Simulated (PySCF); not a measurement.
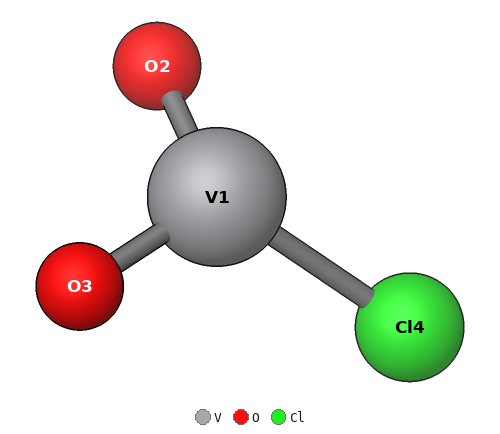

The atoms are numbered. The species is neutral and a spin singlet. The computed structure is the end point of a PBE0/def2-SVP optimisation.

List the bonds and their lengths.

```tsv
bond	length (Å)
V1–O2	1.556
V1–O3	1.556
V1–Cl4	2.177
```

The search tried a few shapes and spins; others may lie lower.

Timing: the calculation behind this (4 atoms in its input) took 24 s of wall time on 4 threads (processor not recorded).
